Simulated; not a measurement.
## LiH8ClO4: geometry relaxation (part 1 of 2)

The run: geometry relaxation of LiH8ClO4 (disordered cell, 14 atoms in the cell). Method and program: DFT LDA, scalar-relativistic, plane waves, PAW, no spin polarisation.

It belongs to a series of runs on one base structure; here: start relaxed. Figures and captions count atoms from 1; the log counts them from 0 in places.

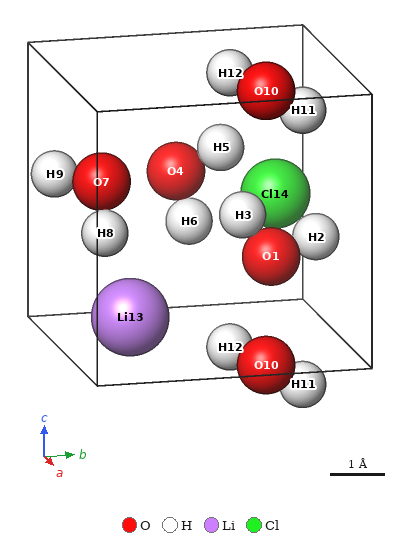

The starting structure (spheres-only view of the cell of the calculation, seen slightly off an axis; atoms are numbered from 1 in the order of the input).

The input:
```yaml
accuracy: low
crystal:
  lattice:
    - [5.284803, 0.0, 0.0]
    - [0.0, 5.284803, 0.0]
    - [0.0, 0.0, 5.284803]
  atoms:
    - { symbol: O, position: [0.4834397, 0.7631147, 0.2929742] }
    - { symbol: H, position: [0.4461936, 0.9347982, 0.3451924] }
    - { symbol: H, position: [0.4622158, 0.6646163, 0.4460651] }
    - { symbol: O, position: [0.1270493, 0.5064009, 0.5307372] }
    - { symbol: H, position: [0.1851569, 0.6543419, 0.6219851] }
    - { symbol: H, position: [0.1658723, 0.5442112, 0.355659] }
    - { symbol: O, position: [0.6184635, 0.1120748, 0.6416075] }
    - { symbol: H, position: [0.6827848, 0.1075478, 0.4700514] }
    - { symbol: H, position: [0.5036914, -0.0305822, 0.6497064] }
    - { symbol: O, position: [0.8961999, 0.6406803, 1.0093047] }
    - { symbol: H, position: [0.8407203, 0.7879079, 0.9153086] }
    - { symbol: H, position: [0.7414464, 0.5481616, 1.0421813] }
    - { symbol: Li, position: [0.3567054, 0.2821461, 0.0703703] }
    - { symbol: Cl, position: [0.0075459, 0.8981228, 0.393618] }
basis:
  ecutwfc: 420.0
kpoints:
  mp_grid: { grid: [1, 1, 1] }
hamiltonian:
  xc: lda
scf:
  occupations: { method: fermi_dirac, width: 0.05 }
  lower_state_search: "off"
relax:
  f_tol: 0.3
  max_steps: 15
  adjacent_minimum: "off"
```

Run as:
```bash
dft run input.yaml --threads 1 --pin off --max-ram 3072MiB --backend cpu --events-out ev --progress --plain --runs-dir out
```

What the program printed:
```
Engine: dft, aarch64-unknown-linux-gnu
Pseudopotentials: kind: paw
Pseudopotential: O, paw, valence charge 6, recommended cutoff 420 eV (normal), O.paw
Pseudopotential: H, paw, valence charge 1, recommended cutoff 420 eV (normal), H.paw
Pseudopotential: Li, paw, valence charge 3, recommended cutoff 420 eV (normal), Li.paw
Pseudopotential: Cl, paw, valence charge 7, recommended cutoff 420 eV (normal), Cl.paw
Functional definition: SPW92
  exchange = slater_x
  correlation = pw_c
Crystal: 14 atoms, lattice volume = 147.600 Å³
Basis set: ecut = 420 eV, 2897 PW (Γ)
Bands: 35, of which v1, the nominal top of the filled ones, is band 21 counted from 1 (20 counted from 0)
Symmetry: 1 space group operations
Space group: P1 (ITA 1), of the structure as read, at distance tolerance 5.3e-5 Å
k-points: 1
Non-local potential: O, projectors of the file, l = 0: 2, l = 1: 2, l = 2: 1
Non-local potential: H, projectors of the file, l = 0: 2, l = 1: 1
Non-local potential: Li, projectors of the file, l = 0: 3, l = 1: 2, l = 2: 1
Non-local potential: Cl, projectors of the file, l = 0: 2, l = 1: 2, l = 2: 2
PAW form: soft (Blöchl's): semilocal exchange-correlation on the pseudo side does not see the compensation charge
PAW frozen core: O, regenerated for the run's functional, and the local potential with it (the file was generated under x = pbe(κ = 0.804, μ = 0.2195149727645171), c = pbe(β = 0.06672455060314922))
PAW frozen core: Cl, regenerated for the run's functional, and the local potential with it (the file was generated under x = pbe(κ = 0.804, μ = 0.2195149727645171), c = pbe(β = 0.06672455060314922))
PAW one-centre angular grid: O, 110 points (default); XC on 64 Gauss nodes
PAW one-centre angular grid: H, 110 points (default); XC on 64 Gauss nodes
PAW one-centre angular grid: Li, 110 points (default); XC on 64 Gauss nodes
PAW one-centre angular grid: Cl, 110 points (default); XC on 64 Gauss nodes
Initial density: superposition of atomic densities (neutral atoms: chi_scale 0, normalization atom), corrected by the library's trained network
Initial wavefunctions: pseudopotential atomic-orbital guess
Functional: x = slater, c = lda
SCF iter   1: F=—  HF=-3589.452225 eV  |F-HF|=—  |Δ(HF+E_count)|=         —  Δρ=1.28e-2  dr2=2.60e-1  ethr=1.77e-3  ⟨swp⟩=6.0  Hψ=173  notcnv=0  defer=3
preconditioner: auto → Resta (q_TF=auto, 2.213 Å⁻¹)  ε∞=3.0  [insulator: Δε(μ)=0.443 eV  Ē_g=12.166 eV  σ=0.050 eV  W_gap=0.98  n_scr=26 (ndim 8)  ℏωp=17.3 eV  f_vac=0.188  D(μ)=0.93/eV (n_scr^D=0)  ε∞_Penn≈3.0]
SCF iter   2: F=—  HF=-3589.404086 eV  |F-HF|=—  |Δ(HF+E_count)|=   4.81e-2  Δρ=5.74e-3  dr2=4.80e-2  ethr=6.19e-4  ⟨swp⟩=2.0  Hψ=51  notcnv=0  defer=9
SCF iter   3: F=—  HF=-3589.394610 eV  |F-HF|=—  |Δ(HF+E_count)|=   9.48e-3  Δρ=2.67e-3  dr2=7.27e-3  ethr=1.14e-4  ⟨swp⟩=2.0  Hψ=29  notcnv=0  defer=9
SCF iter   4: F=—  HF=-3589.393193 eV  |F-HF|=—  |Δ(HF+E_count)|=   1.42e-3  Δρ=6.61e-4  dr2=8.16e-4  ethr=1.73e-5  ⟨swp⟩=2.0  Hψ=47  notcnv=0  defer=9
SCF iter   5: F=—  HF=-3589.393157 eV  |F-HF|=—  |Δ(HF+E_count)|=   3.59e-5  Δρ=3.52e-4  dr2=1.61e-4  ethr=1.94e-6  ⟨swp⟩=2.0  Hψ=41  notcnv=0  defer=9
SCF iter   6: F=—  HF=-3589.393160 eV  |F-HF|=—  |Δ(HF+E_count)|=   2.48e-6  Δρ=1.03e-4  dr2=2.55e-5  ethr=2.38e-7  ⟨swp⟩=3.0  Hψ=111  notcnv=0
SCF iter   7: F=-3589.393163 eV  HF=-3589.393163 eV  |F-HF|=4.04e-7  |Δ(HF+E_count)|=   3.58e-6  Δρ=3.98e-5  dr2=2.16e-6  ethr=6.08e-8  ⟨swp⟩=4.0  Hψ=86  notcnv=0
SCF 1 converged in 7 iterations: F = -3589.393163 eV  dr2 = 2.16e-6
  greatest PAW one-centre occupation: 0.999 electrons in one spin orbital (limit 2), on the Li atom at site 12 (counted from 0), in its partial waves of l = 0
relax step   1: F+E_penalty+E_count = -3589.39316296 eV  Δ(F+E_penalty+E_count) = +0.000e0 eV  max|allowed force component| = 5.541e0 eV/Å  Δτ_max = 0.0000 Å  (7 SCF iters, dr2 threshold 1.00e-4 eV, accepted)
Initial density: handed on by an earlier stage of this run
Initial wavefunctions: those handed on with the density
iter 1 solved again at ethr=5.17e-4 eV; its pass at ethr=3.10e-3 eV (dr2=2.17e-1 eV) is discarded
SCF iter   1: F=—  HF=-3591.445016 eV  |F-HF|=—  |Δ(HF+E_count)|=         —  Δρ=2.00e-2  dr2=2.19e-1  ethr=5.17e-4  ⟨swp⟩=2.0  Hψ=147  notcnv=0  defer=9
preconditioner: auto → Resta (q_TF=auto, 2.213 Å⁻¹)  ε∞=2.6  [insulator: Δε(μ)=1.341 eV  Ē_g=15.256 eV  σ=0.050 eV  W_gap=1.00  n_scr=26 (ndim 8)  ℏωp=19.3 eV  f_vac=0.186  D(μ)=0.00/eV (n_scr^D=0)  ε∞_Penn≈2.6]
SCF iter   2: F=—  HF=-3591.398397 eV  |F-HF|=—  |Δ(HF+E_count)|=   4.66e-2  Δρ=9.62e-3  dr2=4.18e-2  ethr=5.17e-4  ⟨swp⟩=2.0  Hψ=40  notcnv=0  defer=9
SCF iter   3: F=—  HF=-3591.393961 eV  |F-HF|=—  |Δ(HF+E_count)|=   4.44e-3  Δρ=3.66e-3  dr2=1.16e-2  ethr=9.96e-5  ⟨swp⟩=2.0  Hψ=48  notcnv=0  defer=9
SCF iter   4: F=—  HF=-3591.391408 eV  |F-HF|=—  |Δ(HF+E_count)|=   2.55e-3  Δρ=6.82e-4  dr2=5.09e-4  ethr=2.76e-5  ⟨swp⟩=2.0  Hψ=49  notcnv=0  defer=9
SCF iter   5: F=—  HF=-3591.391475 eV  |F-HF|=—  |Δ(HF+E_count)|=   6.73e-5  Δρ=2.27e-4  dr2=7.64e-5  ethr=2.38e-7  ⟨swp⟩=4.0  Hψ=146  notcnv=0
SCF iter   6: F=—  HF=-3591.391484 eV  |F-HF|=—  |Δ(HF+E_count)|=   9.12e-6  Δρ=1.25e-4  dr2=2.11e-5  ethr=1.82e-7  ⟨swp⟩=5.0  Hψ=104  notcnv=0
SCF iter   7: F=-3591.391487 eV  HF=-3591.391486 eV  |F-HF|=6.48e-7  |Δ(HF+E_count)|=   1.70e-6  Δρ=3.04e-5  dr2=1.71e-6  ethr=5.02e-8  ⟨swp⟩=4.0  Hψ=94  notcnv=0
SCF 2 converged in 7 iterations: F = -3591.391487 eV  dr2 = 1.71e-6
relax step   2: F+E_penalty+E_count = -3591.39148681 eV  Δ(F+E_penalty+E_count) = -1.998e0 eV  max|allowed force component| = 2.673e0 eV/Å  Δτ_max = 0.1998 Å  (7 SCF iters, dr2 threshold 1.00e-4 eV, accepted)
iter 1 solved again at ethr=6.88e-4 eV; its pass at ethr=3.10e-3 eV (dr2=2.89e-1 eV) is discarded
SCF iter   1: F=—  HF=-3592.706327 eV  |F-HF|=—  |Δ(HF+E_count)|=         —  Δρ=2.07e-2  dr2=2.88e-1  ethr=6.88e-4  ⟨swp⟩=1.0  Hψ=166  notcnv=0  defer=4
preconditioner: auto → Resta (q_TF=auto, 2.213 Å⁻¹)  ε∞=2.6  [insulator: Δε(μ)=2.102 eV  Ē_g=15.255 eV  σ=0.050 eV  W_gap=1.00  n_scr=26 (ndim 8)  ℏωp=19.3 eV  f_vac=0.189  D(μ)=0.00/eV (n_scr^D=0)  ε∞_Penn≈2.6]
SCF iter   2: F=—  HF=-3592.642936 eV  |F-HF|=—  |Δ(HF+E_count)|=   6.34e-2  Δρ=1.01e-2  dr2=5.69e-2  ethr=6.85e-4  ⟨swp⟩=2.0  Hψ=53  notcnv=0  defer=4
SCF iter   3: F=—  HF=-3592.634742 eV  |F-HF|=—  |Δ(HF+E_count)|=   8.19e-3  Δρ=3.78e-3  dr2=1.46e-2  ethr=1.35e-4  ⟨swp⟩=2.0  Hψ=70  notcnv=0  defer=4
SCF iter   4: F=—  HF=-3592.631483 eV  |F-HF|=—  |Δ(HF+E_count)|=   3.26e-3  Δρ=7.11e-4  dr2=7.11e-4  ethr=3.47e-5  ⟨swp⟩=2.0  Hψ=58  notcnv=0  defer=4
[...]
relax step   3: F+E_penalty+E_count = -3592.63149042 eV  Δ(F+E_penalty+E_count) = -1.240e0 eV  max|allowed force component| = 2.202e0 eV/Å  Δτ_max = 0.1948 Å  (7 SCF iters, dr2 threshold 1.00e-4 eV, accepted)
preconditioner: auto → Resta (q_TF=auto, 2.213 Å⁻¹)  ε∞=2.6  [insulator: Δε(μ)=2.871 eV  Ē_g=15.444 eV  σ=0.050 eV  W_gap=1.00  n_scr=26 (ndim 8)  ℏωp=19.3 eV  f_vac=0.181  D(μ)=0.00/eV (n_scr^D=0)  ε∞_Penn≈2.6]
relax step   4: F+E_penalty+E_count = -3593.66137758 eV  Δ(F+E_penalty+E_count) = -1.030e0 eV  max|allowed force component| = 2.164e0 eV/Å  Δτ_max = 0.1949 Å  (6 SCF iters, dr2 threshold 1.00e-4 eV, accepted)
preconditioner: auto → Resta (q_TF=auto, 2.213 Å⁻¹)  ε∞=2.5  [insulator: Δε(μ)=3.370 eV  Ē_g=15.729 eV  σ=0.050 eV  W_gap=1.00  n_scr=26 (ndim 8)  ℏωp=19.3 eV  f_vac=0.174  D(μ)=0.00/eV (n_scr^D=0)  ε∞_Penn≈2.5]
relax step   5: F+E_penalty+E_count = -3594.38690964 eV  Δ(F+E_penalty+E_count) = -7.255e-1 eV  max|allowed force component| = 8.226e-1 eV/Å  Δτ_max = 0.1950 Å  (7 SCF iters, dr2 threshold 1.00e-4 eV, accepted)
preconditioner: auto → Resta (q_TF=auto, 2.213 Å⁻¹)  ε∞=2.5  [insulator: Δε(μ)=3.650 eV  Ē_g=15.911 eV  σ=0.050 eV  W_gap=1.00  n_scr=26 (ndim 8)  ℏωp=19.3 eV  f_vac=0.173  D(μ)=0.00/eV (n_scr^D=0)  ε∞_Penn≈2.5]
  greatest PAW one-centre occupation: 1.000 electrons in one spin orbital (limit 2), on the Li atom at site 12 (counted from 0), in its partial waves of l = 0
relax step   6: F+E_penalty+E_count = -3594.87728492 eV  Δ(F+E_penalty+E_count) = -4.904e-1 eV  max|allowed force component| = 5.488e-1 eV/Å  Δτ_max = 0.1949 Å  (7 SCF iters, dr2 threshold 9.78e-5 eV, accepted)
preconditioner: auto → Resta (q_TF=auto, 2.213 Å⁻¹)  ε∞=2.5  [insulator: Δε(μ)=3.943 eV  Ē_g=16.048 eV  σ=0.050 eV  W_gap=1.00  n_scr=26 (ndim 8)  ℏωp=19.3 eV  f_vac=0.178  D(μ)=0.00/eV (n_scr^D=0)  ε∞_Penn≈2.5]
relax step   7: F+E_penalty+E_count = -3595.32101639 eV  Δ(F+E_penalty+E_count) = -4.437e-1 eV  max|allowed force component| = 5.547e-1 eV/Å  Δτ_max = 0.1979 Å  (8 SCF iters, accepted)
preconditioner: auto → Resta (q_TF=auto, 2.213 Å⁻¹)  ε∞=2.4  [insulator: Δε(μ)=4.198 eV  Ē_g=16.204 eV  σ=0.050 eV  W_gap=1.00  n_scr=26 (ndim 8)  ℏωp=19.3 eV  f_vac=0.183  D(μ)=0.00/eV (n_scr^D=0)  ε∞_Penn≈2.4]
relax step   8: F+E_penalty+E_count = -3595.69628339 eV  Δ(F+E_penalty+E_count) = -3.753e-1 eV  max|allowed force component| = 7.440e-1 eV/Å  Δτ_max = 0.1975 Å  (6 SCF iters, dr2 threshold 1.00e-4 eV, accepted)
preconditioner: auto → Resta (q_TF=auto, 2.213 Å⁻¹)  ε∞=2.4  [insulator: Δε(μ)=4.379 eV  Ē_g=16.328 eV  σ=0.050 eV  W_gap=1.00  n_scr=26 (ndim 8)  ℏωp=19.3 eV  f_vac=0.191  D(μ)=0.00/eV (n_scr^D=0)  ε∞_Penn≈2.4]
relax step   9: F+E_penalty+E_count = -3595.98992417 eV  Δ(F+E_penalty+E_count) = -2.936e-1 eV  max|allowed force component| = 9.013e-1 eV/Å  Δτ_max = 0.1951 Å  (7 SCF iters, dr2 threshold 1.00e-4 eV, accepted)
preconditioner: auto → Resta (q_TF=auto, 2.213 Å⁻¹)  ε∞=2.4  [insulator: Δε(μ)=4.582 eV  Ē_g=16.359 eV  σ=0.050 eV  W_gap=1.00  n_scr=26 (ndim 8)  ℏωp=19.3 eV  f_vac=0.206  D(μ)=0.00/eV (n_scr^D=0)  ε∞_Penn≈2.4]
relax step  10: F+E_penalty+E_count = -3596.17793816 eV  Δ(F+E_penalty+E_count) = -1.880e-1 eV  max|allowed force component| = 9.641e-1 eV/Å  Δτ_max = 0.2000 Å  (6 SCF iters, dr2 threshold 1.00e-4 eV, accepted)
preconditioner: auto → Resta (q_TF=auto, 2.213 Å⁻¹)  ε∞=2.4  [insulator: Δε(μ)=4.652 eV  Ē_g=16.445 eV  σ=0.050 eV  W_gap=1.00  n_scr=26 (ndim 8)  ℏωp=19.3 eV  f_vac=0.210  D(μ)=0.00/eV (n_scr^D=0)  ε∞_Penn≈2.4]
relax step  11: F+E_penalty+E_count = -3596.38279663 eV  Δ(F+E_penalty+E_count) = -2.049e-1 eV  max|allowed force component| = 6.730e-1 eV/Å  Δτ_max = 0.1909 Å  (6 SCF iters, dr2 threshold 1.00e-4 eV, accepted)
preconditioner: auto → Resta (q_TF=auto, 2.213 Å⁻¹)  ε∞=2.4  [insulator: Δε(μ)=4.742 eV  Ē_g=16.536 eV  σ=0.050 eV  W_gap=1.00  n_scr=26 (ndim 8)  ℏωp=19.3 eV  f_vac=0.221  D(μ)=0.00/eV (n_scr^D=0)  ε∞_Penn≈2.4]
relax step  12: F+E_penalty+E_count = -3596.57487901 eV  Δ(F+E_penalty+E_count) = -1.921e-1 eV  max|allowed force component| = 5.803e-1 eV/Å  Δτ_max = 0.1934 Å  (6 SCF iters, dr2 threshold 1.00e-4 eV, accepted)
preconditioner: auto → Resta (q_TF=auto, 2.213 Å⁻¹)  ε∞=2.4  [insulator: Δε(μ)=4.802 eV  Ē_g=16.609 eV  σ=0.050 eV  W_gap=1.00  n_scr=26 (ndim 8)  ℏωp=19.3 eV  f_vac=0.225  D(μ)=0.00/eV (n_scr^D=0)  ε∞_Penn≈2.4]
relax step  13: F+E_penalty+E_count = -3596.66092377 eV  Δ(F+E_penalty+E_count) = -8.604e-2 eV  max|allowed force component| = 4.574e-1 eV/Å  Δτ_max = 0.1964 Å  (6 SCF iters, dr2 threshold 1.00e-4 eV, accepted)
preconditioner: auto → Resta (q_TF=auto, 2.213 Å⁻¹)  ε∞=2.3  [insulator: Δε(μ)=4.879 eV  Ē_g=16.660 eV  σ=0.050 eV  W_gap=1.00  n_scr=26 (ndim 8)  ℏωp=19.3 eV  f_vac=0.228  D(μ)=0.00/eV (n_scr^D=0)  ε∞_Penn≈2.3]
relax step  14: F+E_penalty+E_count = -3596.72083745 eV  Δ(F+E_penalty+E_count) = -5.991e-2 eV  max|allowed force component| = 2.914e-1 eV/Å  Δτ_max = 0.1956 Å  (6 SCF iters, dr2 threshold 1.00e-4 eV, accepted)
preconditioner: auto → Resta (q_TF=auto, 2.213 Å⁻¹)  ε∞=2.3  [insulator: Δε(μ)=4.750 eV  Ē_g=16.639 eV  σ=0.050 eV  W_gap=1.00  n_scr=26 (ndim 8)  ℏωp=19.3 eV  f_vac=0.226  D(μ)=0.00/eV (n_scr^D=0)  ε∞_Penn≈2.3]
[...]
SCF iter   3: F=—  HF=-3596.720839 eV  |F-HF|=—  |Δ(HF+E_count)|=   4.07e-7  Δρ=1.05e-5  dr2=3.29e-7  ethr=2.05e-9  ⟨swp⟩=3.0  Hψ=49  notcnv=0  defer=5
SCF iter   4: F=-3596.720839 eV  HF=-3596.720839 eV  |F-HF|=3.32e-9  |Δ(HF+E_count)|=   3.59e-7  Δρ=2.84e-6  dr2=9.25e-9  ethr=2.38e-10  ⟨swp⟩=3.0  Hψ=121  notcnv=0
SCF 15 converged in 4 iterations: F = -3596.720839 eV  dr2 = 9.25e-9
relax step  15: F+E_penalty+E_count = -3596.72083888 eV  Δ(F+E_penalty+E_count) = -1.432e-6 eV  max|allowed force component| = 2.908e-1 eV/Å  Δτ_max = 0.0000 Å  (4 SCF iters, accepted)
```

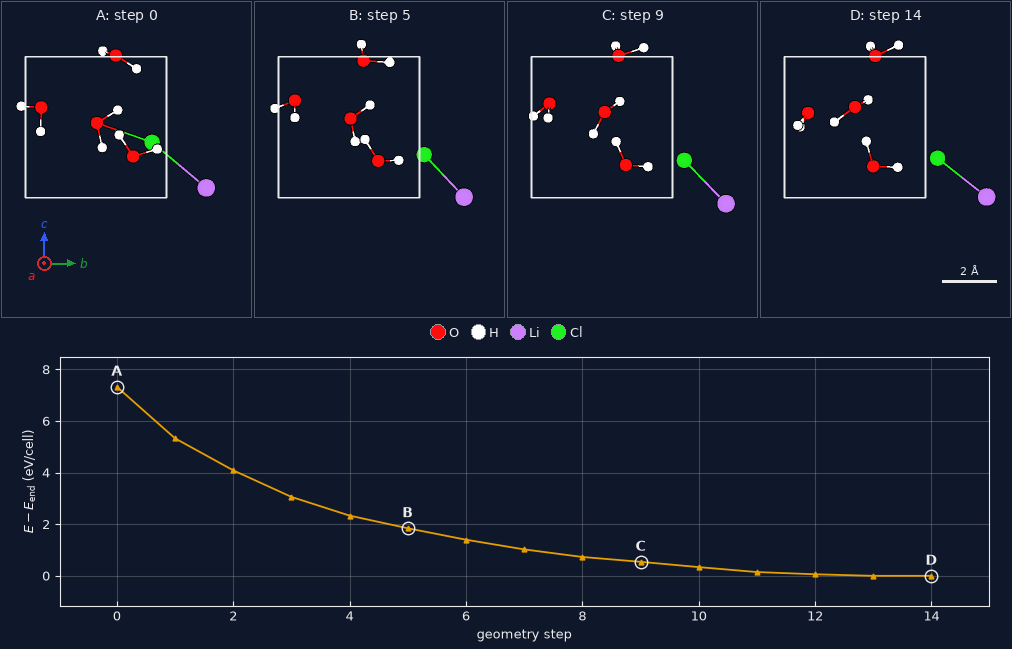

Frames of the relaxation (ball-and-stick view of the cell of the calculation, along the a axis) above the curves, on which the letters mark them (the first geometry is step 0 here and step 1 in the log).

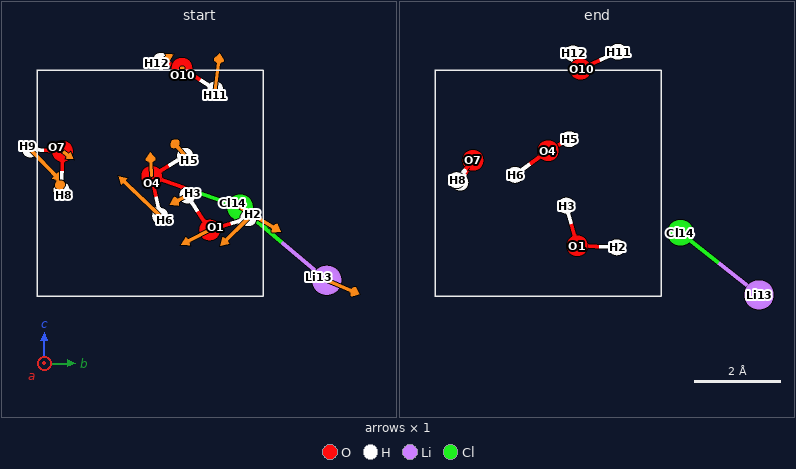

Before (left) and after (right) the relaxation, at one scale (ball-and-stick view of the cell of the calculation, along the a axis). The orange arrows give the displacements, at true length. After 14 geometry steps the energy has fallen by 7.328 eV per cell of the calculation. The largest force component goes from 5.5 to 0.29 eV/Å. The atom that moves furthest is H6 (1.39 Å). Largest moves by element: H 1.39 Å, Cl 1.33 Å, Li 1.11 Å, O 0.81 Å. The cell doesn't change. Among the contacts that change: O4–Cl14 2.282 → 3.664 Å, O4–Li13 3.318 → 1.947 Å, O10–Li13 3.101 → 1.961 Å, O1–Li13 2.880 → 1.972 Å. New near contacts form: Li13–Cl14 (3.23 → 2.40 Å), O10–Li13 (3.10 → 1.96 Å), O1–Li13 (2.88 → 1.97 Å), O4–Li13 (3.32 → 1.95 Å). Among the angles that change: H2–O1–H3 104.0° → 100.8°, H5–O4–H6 104.0° → 106.6°. (Atoms are counted from 1 in the order of the input.)

```
SCF converged after 4 iterations
Free energy (F): -3596.720839 eV
Harris-Foulkes:  -3596.720839 eV  (|F-HF|=3.32e-9)
Internal energy: -3596.720839 eV  (E = F + TS)
E sigma→0 (E₀):  -3596.720839 eV
Fermi energy:    0.652087 eV
--- Per-component energies (eV) ---
  E_band       = -415.526721
  E_kinetic    = 990.437550
  E_local      = -2891.392779  (includes V_loc(G=0)·N_el)
  E_nonlocal   = 211.618696
  E_hartree    = 1017.232194
  E_xc         = -472.947900
  E_vxc        = -595.025552  (∫ρ·V_xc dr)
  E_paw        = -1239.546001  (= ΣΔE_a)
  E_vpaw       = -165.633677  (= ΣTr[D̂ρ^β])
  E_aug_tail   = 0.001308  (compensation charges beyond the density's cutoff)
  E_ewald      = -1212.702086
  E_core_change = 0.578178  (= ΣΔE_core)
  E_smearing   = -0.000000  (= −TS)
  E_closure    = -0.000000  (closes the sum)
  Σ components = -3596.720839   (vs F -3596.720839, Δ=0.00e0)
--- Forces (eV/Å), atoms counted from 1 ---
  atom   1  O     -0.02186163     0.05296067     0.01543036
  atom   2  H     -0.02180264    -0.02712894    -0.01283376
  atom   3  H      0.03723603    -0.08961666    -0.00774754
  atom   4  O     -0.09053635    -0.23548349    -0.10349402
  atom   5  H     -0.00118186    -0.04757382     0.01419347
  atom   6  H      0.06121341     0.21902612     0.16152200
  atom   7  O      0.20502709    -0.14228622    -0.28767184
  atom   8  H     -0.29083837     0.19428033     0.12265252
  atom   9  H      0.18930205     0.06714920     0.08488150
  atom  10  O     -0.03521698     0.10261737     0.03901594
  atom  11  H     -0.01571817    -0.07367838    -0.05297676
  atom  12  H      0.02081189    -0.03466226     0.02856817
  atom  13  Li    -0.03593311     0.01051734     0.14861319
  atom  14  Cl    -0.00050339     0.00386985    -0.15012125
  max |Σ_I F_I| component: 3.20e-5 eV/Å
```

A run of the LDA relaxation behind this (14 atoms in its input) needed 19 s of wall time on one thread of Arm Neoverse N1. The host was shared with other jobs. The program was a development build.
